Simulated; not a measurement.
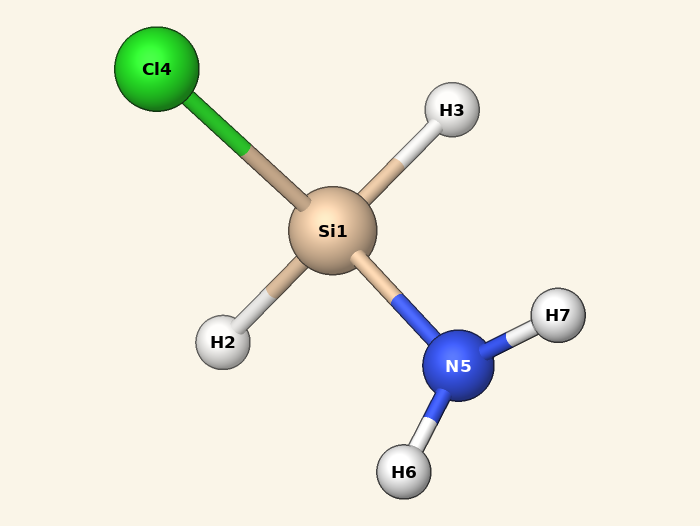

The computed structure is the end point of a PBE0-D4/def2-TZVP optimisation.

What are the angles H2–Si1–H3, H2–Si1–Cl4, H2–Si1–N5, Cl4–Si1–N5, Si1–N5–H6, H6–N5–H7?

| angle | degrees |
| --- | --- |
| H2–Si1–H3 | 113.3 |
| H2–Si1–Cl4 | 105.8 |
| H2–Si1–N5 | 108.4 |
| Cl4–Si1–N5 | 115.3 |
| Si1–N5–H6 | 120.3 |
| H6–N5–H7 | 111.2 |

Cost: a run of the PBE0-D4/def2-TZVP relaxation behind this (7 atoms in its input) needed 8.5 s on 4 threads of Arm Neoverse V2. The host was shared, and the program was a development build.
